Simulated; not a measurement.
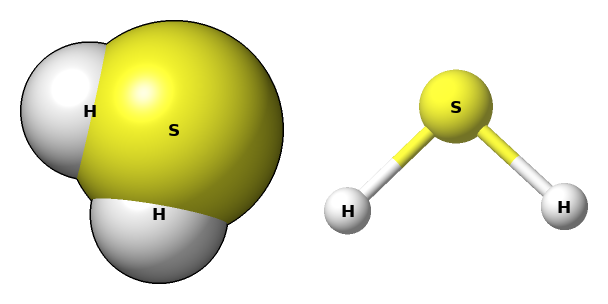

The same structure drawn twice, from different directions.

Computed geometry: PBE0-D4/def2-TZVP optimisation.

Identify the structure.

The molecule is H₂S. This geometry has C2v symmetry. Coordination: 1 S bent.

The parts below concern this one geometry. Atoms keep their numbers from picture to picture.

**Dipole moment**

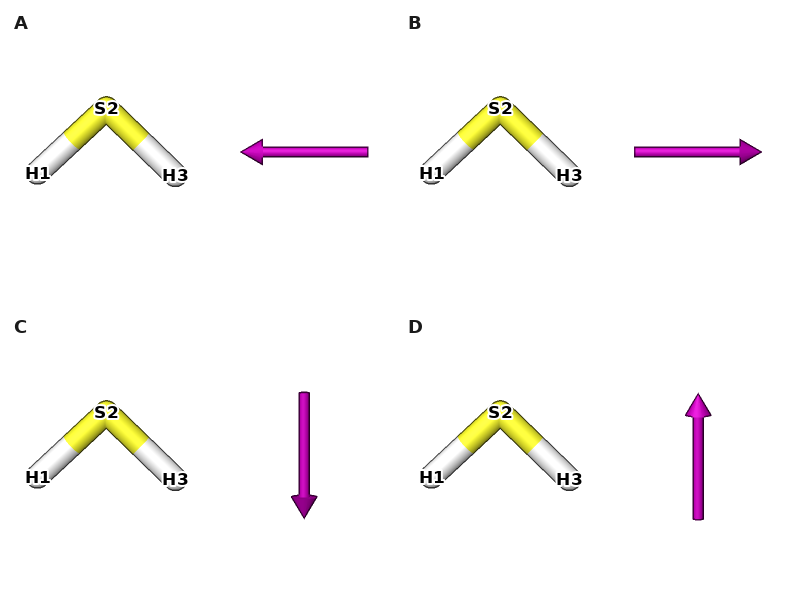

The same molecule four times, each with an arrow. Method: RKS PBE0-D4/def2-TZVP.

Question: Which arrow points along the dipole moment, from the negative to the positive end?

Answer: C. The dipole moment is 1.16 D; it points from the side of S2 to the side of H1, H3 (the outermost atoms at the two ends).

**Vibrations**

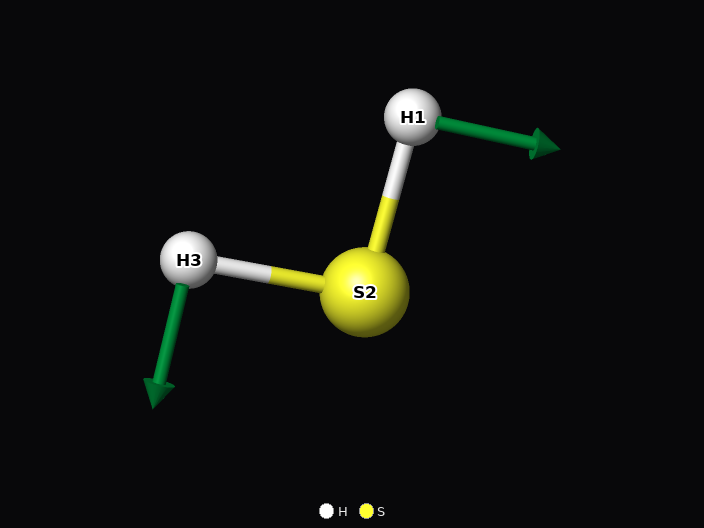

The arrows show one normal mode. Harmonic vibrations computed with RKS PBE0-D4/def2-TZVP at a stationary point of the same level.

Question: What kind of motion is it?

Answer: Mostly H–S–H bending.

Question: At what wavenumber does it lie?

Answer: 1209 cm⁻¹; it is mode 1 of 3 counted from the lowest.

**Electronic properties**

Method: RKS PBE0-D4/def2-TZVPP.

Computed properties:

- HOMO energy (Kohn–Sham orbital): −7.49 eV
- LUMO energy (Kohn–Sham orbital): 0.60 eV
- HOMO–LUMO gap: 8.09 eV

Wall times with 3 atoms in the input: PBE0-D4/def2-TZVPP, 0.25 s; PBE0-D4/def2-TZVP relaxation, 0.65 s; PBE0-D4/def2-TZVP vibrational analysis, 0.85 s. They ran on 4 threads (processor not recorded). This isn't a like-for-like benchmark. The program was a development build.
